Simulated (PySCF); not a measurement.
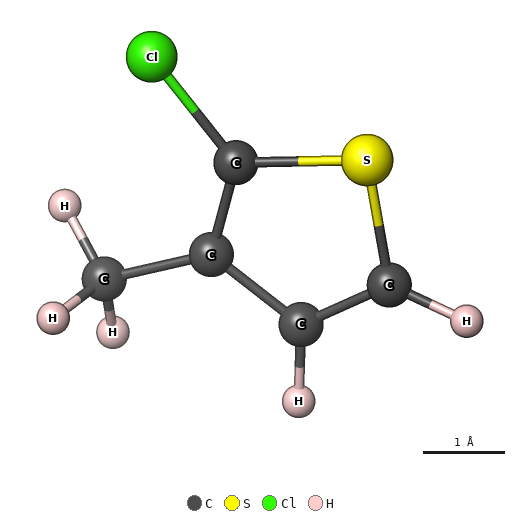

Fig. 1: The input geometry (ball-and-stick view, seen at a tilt).

## Spin–spin coupling calculation, with input and output: C$_{5}$H$_{5}$ClS

The run: spin–spin coupling calculation of C$_{5}$H$_{5}$ClS (2-chloro-3-methylthiophene). Method and program: PBE0/pcSseg-0 indirect spin-spin coupling, non-relativistic, gas phase (PySCF 2.14.0).

The geometry comes from this level: GFN2-xTB. It belongs to a series of runs on one base structure; here: PBE0/pcSseg-0; damp 0.3.

Input file:
```
{"job": {"kind": "j", "xc": "PBE0", "basis": "pcSseg-0", "scf": {"damp": 0.3}}, "charge": 0, "multiplicity": 1}
C     -1.602959    -0.608392    -0.027999
C     -0.241677     0.001698    -0.020469
C      0.967598    -0.732984     0.095207
C      2.076741     0.044673     0.090318
S      1.700518     1.717743    -0.054722
C      0.008388     1.339114    -0.108874
Cl    -1.156524     2.584670    -0.263762
H     -2.285408    -0.009479    -0.625791
H     -1.998318    -0.660482     0.986446
H     -1.561955    -1.616368    -0.432194
H      0.991985    -1.804890     0.175209
H      3.102808    -0.255988     0.160602
```

The first line tells a small driver script what to run in PySCF; the rest is the geometry in Å.

Machine: 1 CPU thread, shared host.

Run as:
```bash
OMP_NUM_THREADS=1 python <driver script> task.json out
```

The program's output:
```
damping 0.30 in the first 6 cycles
final grid: 106392 points
cycle   1  E = -1049.9254527137  dE =  1.167e+00  |g| = 3.368e-01  |ddm| = 4.218e+00
cycle   2  E = -1049.9333617523  dE = -7.909e-03  |g| = 3.032e-01  |ddm| = 9.819e-01
cycle   3  E = -1049.9340366339  dE = -6.749e-04  |g| = 2.934e-01  |ddm| = 7.626e-01
cycle   4  E = -1049.9336081460  dE =  4.285e-04  |g| = 3.001e-01  |ddm| = 8.039e-01
cycle   5  E = -1049.9331907003  dE =  4.174e-04  |g| = 2.981e-01  |ddm| = 7.997e-01
cycle   6  E = -1049.8691692256  dE =  6.402e-02  |g| = 5.722e-01  |ddm| = 1.162e+00
cycle   7  E = -1049.6738426404  dE =  1.953e-01  |g| = 9.785e-01  |ddm| = 2.130e+00
cycle   8  E = -1049.9576785841  dE = -2.838e-01  |g| = 4.078e-02  |ddm| = 1.438e+00
cycle   9  E = -1049.9577153471  dE = -3.676e-05  |g| = 4.093e-02  |ddm| = 1.105e-01
cycle  10  E = -1049.9581634457  dE = -4.481e-04  |g| = 5.421e-03  |ddm| = 5.446e-02
cycle  11  E = -1049.9581707879  dE = -7.342e-06  |g| = 1.799e-03  |ddm| = 9.778e-03
cycle  12  E = -1049.9581716519  dE = -8.640e-07  |g| = 3.222e-04  |ddm| = 3.288e-03
cycle  13  E = -1049.9581716778  dE = -2.589e-08  |g| = 1.174e-04  |ddm| = 5.473e-04
cycle  14  E = -1049.9581716814  dE = -3.619e-09  |g| = 3.662e-05  |ddm| = 2.098e-04
cycle  15  E = -1049.9581716817  dE = -3.067e-10  |g| = 9.612e-06  |ddm| = 6.614e-05
converged SCF energy = -1049.9581716817

Indirect spin-spin couplings (Hz)
  i      j    bonds     total        FC       PSO       DSO        SD
  0 C    1 C    1     97.322    97.911    -0.857     0.267         -
  0 C    2 C    2      2.531     2.700    -0.171     0.003         -
  0 C    3 C    3      8.557     8.605     0.019    -0.067         -
  0 C    4 S    3     -0.428    -0.191    -0.217    -0.020         -
  0 C    5 C    2     -2.246    -2.108    -0.168     0.030         -
  0 C    7 H    1    138.155   135.879     1.419     0.857         -
  0 C    8 H    1    136.621   134.288     1.514     0.819         -
  0 C    9 H    1    137.423   135.111     1.505     0.807         -
  0 C   10 H    3      2.809     2.781     0.011     0.017         -
  1 C    2 C    1    132.904   137.295    -4.706     0.316         -
  1 C    3 C    2     -5.930    -5.949    -0.022     0.041         -
  1 C    4 S    2      0.857     1.430    -0.578     0.004         -
  1 C    5 C    1    172.581   179.414    -7.216     0.383         -
  1 C    7 H    2    -10.276   -10.281    -0.075     0.079         -
  1 C    8 H    2    -13.407   -13.611     0.132     0.071         -
  1 C    9 H    2     -9.428    -9.386    -0.090     0.049         -
  1 C   10 H    2     -0.992    -0.155    -0.674    -0.163         -
  1 C   11 H    3      9.164     9.596     0.021    -0.454         -
  2 C    3 C    1    151.437   159.149    -7.984     0.271         -
  2 C    4 S    2     -1.686    -1.040    -0.645    -0.001         -
  2 C    5 C    2      8.216     7.863     0.282     0.071         -
  2 C    7 H    3      6.875     7.074     0.129    -0.328         -
  2 C    8 H    3      2.931     3.050    -0.014    -0.105         -
  2 C    9 H    3      5.337     5.377    -0.193     0.153         -
  2 C   10 H    1    184.926   183.220     0.634     1.072         -
  2 C   11 H    2     -4.692    -3.276    -1.019    -0.397         -
  3 C    4 S    1    -24.720   -18.717    -6.055     0.053         -
  3 C    5 C    2     18.736    19.109    -0.443     0.070         -
  3 C    7 H    4     -0.749    -0.545     0.097    -0.301         -
  3 C    8 H    4     -2.990    -2.828     0.075    -0.237         -
  3 C    9 H    4     -1.058    -0.963     0.120    -0.214         -
  3 C   10 H    2     -1.451    -0.042    -1.089    -0.321         -
  3 C   11 H    1    210.415   209.098     0.254     1.064         -
  4 S    5 C    1    -29.838   -24.267    -5.641     0.070         -
  4 S    8 H    4      0.319     0.408    -0.017    -0.071         -
  4 S   10 H    3      1.834     2.038    -0.067    -0.138         -
  4 S   11 H    2     11.729    12.824    -1.028    -0.067         -
  5 C    7 H    3      7.386     7.435    -0.290     0.241         -
  5 C    8 H    3      8.716     8.804    -0.068    -0.019         -
  5 C    9 H    3      9.993    10.072     0.204    -0.284         -
  5 C   10 H    3     12.674    12.892     0.182    -0.399         -
  5 C   11 H    3      5.323     5.687     0.076    -0.440         -
  7 H    8 H    2    -15.378   -14.430     1.093    -2.041         -
  7 H    9 H    2    -13.545   -12.373     1.043    -2.216         -
  7 H   10 H    4     -0.947    -0.230     0.620    -1.336         -
  7 H   11 H    5     -0.383     0.425     0.532    -1.341         -
  8 H    9 H    2    -15.029   -13.917     1.123    -2.235         -
  8 H   10 H    4     -0.886    -0.709     0.157    -0.334         -
  9 H   10 H    4      0.360    -0.359    -0.525     1.243         -
  9 H   11 H    5     -0.317     0.232     0.403    -0.952         -
 10 H   11 H    3      4.402     5.004     0.136    -0.738         -
```

Summary:

```json
{"quantity": "outcome", "value": "converged"}
{"quantity": "total energy", "value": "−1049.958172 hartree"}
{"quantity": "HOMO", "value": "−6.90 eV"}
{"quantity": "LUMO", "value": "−0.65 eV"}
{"quantity": "dipole moment", "value": "2.16 D"}
{"quantity": "wall time", "value": "9.7 s"}
{"quantity": "peak memory", "value": "0.53 GiB"}
```

Remarks:

Settings chosen away from the usual ones: PBE0/pcSseg-0; damp 0.3.

Hardware used: one thread of Intel Xeon Platinum 8488C. The machine was shared with other jobs.
